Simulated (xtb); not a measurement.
**Energy and gradient calculation, with input and output: NiP$_{2}$H$_{6}$Cl$_{2}$**

System: NiP$_{2}$H$_{6}$Cl$_{2}$ (trans-NiCl2(PH3)2), multiplicity 3.
Method: GFN0-xTB (xtb 6.7.1).

The geometry is that of the parent species in another charge or spin state. The geometry comes from this level: GFN2-xTB.

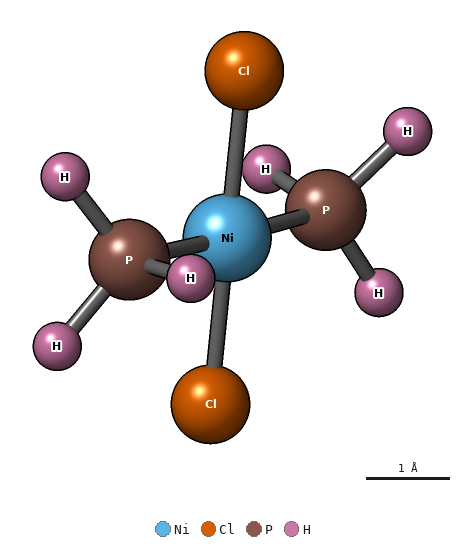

The input geometry (ball-and-stick view, seen at a tilt). Sticks mark near contacts.

### Summary

| quantity | value |
| --- | --- |
| outcome | converged |
| electrons treated | 40 |
| total energy | −20.760100 hartree |
| dispersion energy | −0.004443 hartree |
| basis functions | 62 |
| largest force | 2.235 eV/Å |
| dipole moment | 0.23 D |
| hardware | 1 thread of Intel Xeon (Sapphire Rapids), 192 GiB of memory available, shared host |
| peak memory | 0.068 GiB |

### The input (coord)
```
$coord
      0.085736874274      0.000869274017     -0.001133835675  ni
      4.028140207252     -0.008787226480      0.040818084292  cl
     -0.002929075493      4.026004816731      0.151952877681  p
     -1.925668715516      5.344296658532      1.319312293907  h
     -0.295590960414      5.136974805399     -2.197090078796  h
      2.009270199270      5.504091899630      0.926457129859  h
     -3.869327623739      0.028364789131     -0.043992824181  cl
      0.027911254861     -4.028121309991     -0.149836384422  p
     -1.894355953631     -5.375155886147     -1.291911265100  h
     -0.209060401167     -5.150769806109      2.199735695371  h
      2.045874194304     -5.477786911975     -0.954292795675  h
$end
```

### File detailed.inp
```
$chrg 0
$spin 2
$end
```

Launched with:
```bash
xtb coord --grad --json --input detailed.inp --gfn 0 | tee run.log
```

### What the program printed
```
* xtb version 6.7.1
   ID    Z sym.   atoms
    1   28 ni     1
    2   17 cl     2, 7
    3   15 p      3, 8
    4    1 h      4-6, 9-11

           -------------------------------------------------
          |                Calculation Setup                |
           -------------------------------------------------

          program call               : xtb coord --grad --json --input detailed.inp --gfn 0
          coordinate file            : coord
          omp threads                :                     1

           -------------------------------------------------
          |                 G F N 0 - x T B                 |
           -------------------------------------------------

      * Hamiltonian:
        H0-scaling (s, p, d)           2.000000    2.486800    2.270000
        zeta-weighting                 1.000000
      * Dispersion:
        s8                             2.850000
        a1                             0.800000
        a2                             4.600000
        s9                             0.000000
      * Repulsion:
        kExp                           1.500000
        rExp                           1.000000
      * Coulomb:
        alpha                          0.000000
        third order                    atomic
        anisotropic                    false
      * Polar bond correction:
        rad-shift                      0.053700
        strength                      -0.012900
        en-exp                         3.484700
        en-scale                       0.509700

          ...................................................
          :                      SETUP                      :
          :.................................................:
          :  # basis functions                  62          :
          :  # atomic orbitals                  57          :
          :  # shells                           27          :
          :  # electrons                        40          :
          :  electronic temp.          300.0000000     K    :
          :  accuracy                    1.0000000          :
          :  -> integral cutoff          0.2500000E+02      :
          :  -> integral neglect         0.1000000E-07      :
          ...................................................
  Checking positiv definite overlap ...  done.

         #    Occupation            Energy/Eh            Energy/eV
      -------------------------------------------------------------
         1        2.0000           -0.9748221             -26.5263
       ...           ...                  ...                  ...
        15        2.0000           -0.4538566             -12.3501
        16        2.0000           -0.4161543             -11.3241
        17        2.0000           -0.3955754             -10.7642
        18        1.9994           -0.3847536             -10.4697
        19        1.6890           -0.3784452             -10.2980
        20        1.3115           -0.3769360             -10.2569
        21        1.0000           -0.2839118              -7.7256 (HOMO)
        22                         -0.2143352              -5.8324 (LUMO)
        23                         -0.1877616              -5.1093
        24                         -0.1825384              -4.9671
        25                         -0.1701245              -4.6293
        26                         -0.1000221              -2.7217
       ...                                ...                  ...
        57                          2.4557946              66.8256
      -------------------------------------------------------------
                  HL-Gap            0.0695766 Eh            1.8933 eV
             Fermi-level            0.0000000 Eh            0.0000 eV

 EHT (total)                   0 d,  0 h,  0 min,  0.005 sec
 EHT setup                      ...        0 min,  0.000 sec (  1.851%)
 Coordination number            ...        0 min,  0.000 sec (  0.828%)
 EEQ model density              ...        0 min,  0.000 sec (  0.597%)
 D4 Dispersion                  ...        0 min,  0.000 sec (  2.003%)
 Integral evaluation            ...        0 min,  0.002 sec ( 30.586%)
 Cholesky factorization         ...        0 min,  0.000 sec (  1.106%)
 Zeroth order Hamiltonian       ...        0 min,  0.001 sec (  9.592%)
 Gradient calculation           ...        0 min,  0.003 sec ( 50.174%)

         :::::::::::::::::::::::::::::::::::::::::::::::::::::
         ::                     SUMMARY                     ::
         :::::::::::::::::::::::::::::::::::::::::::::::::::::
         :: total energy             -20.760099563509 Eh    ::
         :: gradient norm              0.063433818485 Eh/a0 ::
         :: HOMO-LUMO gap              1.893276205571 eV    ::
         ::.................................................::
         :: H0 energy                -20.803508052848 Eh    ::
         :: repulsion energy           0.098805168751 Eh    ::
         :: electrostat energy        -0.050954003924 Eh    ::
         :: -> Gsolv                   0.000000000000 Eh    ::
         ::    -> Gsasa                0.000000000000 Eh    ::
         ::    -> Gshift               0.000000000000 Eh    ::
         :: dispersion energy         -0.004442675488 Eh    ::
         :: short-range corr.          0.000000000000 Eh    ::
         :: add. restraining           0.000000000000 Eh    ::
         :: total charge              -0.000000000000 e     ::
         :::::::::::::::::::::::::::::::::::::::::::::::::::::

           -------------------------------------------------
          |                Property Printout                |
           -------------------------------------------------

    * Orbital Energies and Occupations

         #    Occupation            Energy/Eh            Energy/eV
      -------------------------------------------------------------
         1        2.0000           -0.9748221             -26.5263
       ...           ...                  ...                  ...
         9        2.0000           -0.4883470             -13.2886
        10        2.0000           -0.4699791             -12.7888
        11        2.0000           -0.4608531             -12.5405
        12        2.0000           -0.4597673             -12.5109
        13        2.0000           -0.4579005             -12.4601
        14        2.0000           -0.4551021             -12.3840
        15        2.0000           -0.4538566             -12.3501
        16        2.0000           -0.4161543             -11.3241
        17        2.0000           -0.3955754             -10.7642
        18        1.9994           -0.3847536             -10.4697
        19        1.6890           -0.3784452             -10.2980
        20        1.3115           -0.3769360             -10.2569
        21        1.0000           -0.2839118              -7.7256 (HOMO)
        22                         -0.2143352              -5.8324 (LUMO)
        23                         -0.1877616              -5.1093
        24                         -0.1825384              -4.9671
        25                         -0.1701245              -4.6293
        26                         -0.1000221              -2.7217
        27                         -0.0968126              -2.6344
        28                         -0.0961668              -2.6168
        29                         -0.0912514              -2.4831
        30                         -0.0879672              -2.3937
        31                         -0.0871764              -2.3722
        32                         -0.0690643              -1.8793
       ...                                ...                  ...
        57                          2.4557946              66.8256
      -------------------------------------------------------------
                  HL-Gap            0.0695766 Eh            1.8933 eV
             Fermi-level            0.0000000 Eh            0.0000 eV

     #   Z          covCN         q      C6AA      α(0)
     1  28 ni       3.463     0.180   164.892    26.799
     2  17 cl       1.131    -0.251   105.094    15.671
     3  15 p        4.257     0.212   154.611    22.280
     4   1 h        0.977    -0.017     3.369     2.868
     5   1 h        0.977    -0.022     3.451     2.903
     6   1 h        0.977    -0.017     3.357     2.863
     7  17 cl       1.226    -0.240   104.734    15.644
     8  15 p        4.238     0.210   154.697    22.287
     9   1 h        0.977    -0.017     3.365     2.867
    10   1 h        0.977    -0.021     3.446     2.901
    11   1 h        0.977    -0.016     3.343     2.857

 Mol. C6AA /au·bohr⁶  :       4750.048001
 Mol. C8AA /au·bohr⁸  :     221900.476860
 Mol. α(0) /au        :        119.940806

Wiberg/Mayer (AO) data.
largest (>0.10) Wiberg bond orders for each atom

 ---------------------------------------------------------------------------
     #   Z sym  total        # sym  WBO       # sym  WBO       # sym  WBO
 ---------------------------------------------------------------------------
     1  28 ni   2.856 --     3 p    0.758     8 p    0.758     2 cl   0.626
                             7 cl   0.612
     2  17 cl   0.788 --     1 ni   0.626
     3  15 p    3.799 --     5 h    0.957     4 h    0.957     6 h    0.955
                             1 ni   0.758
     4   1 h    0.969 --     3 p    0.957
     5   1 h    0.971 --     3 p    0.957
     6   1 h    0.968 --     3 p    0.955
     7  17 cl   0.803 --     1 ni   0.612
     8  15 p    3.795 --    10 h    0.958     9 h    0.956    11 h    0.956
                             1 ni   0.758
     9   1 h    0.969 --     8 p    0.956
    10   1 h    0.971 --     8 p    0.958
    11   1 h    0.968 --     8 p    0.956
 ---------------------------------------------------------------------------

Topologies differ in total number of bonds
Writing topology from bond orders to xtbtopo.mol

 dipole moment from electron density (au)
     X       Y       Z
  -0.0885  -0.0138  -0.0008  total (Debye):    0.228

           -------------------------------------------------
          | TOTAL ENERGY              -20.760099563509 Eh   |
          | GRADIENT NORM               0.063433818485 Eh/α |
          | HOMO-LUMO GAP               1.893276205571 eV   |
           -------------------------------------------------

------------------------------------------------------------------------
------------------------------------------------------------------------
 total:
 *  cpu-time:     0 d,  0 h,  0 min,  0.016 sec
 * ratio c/w:     1.000 speedup
 SCF:
 *  cpu-time:     0 d,  0 h,  0 min,  0.005 sec
 * ratio c/w:     1.000 speedup
```

### Standard error
```
normal termination of xtb
```
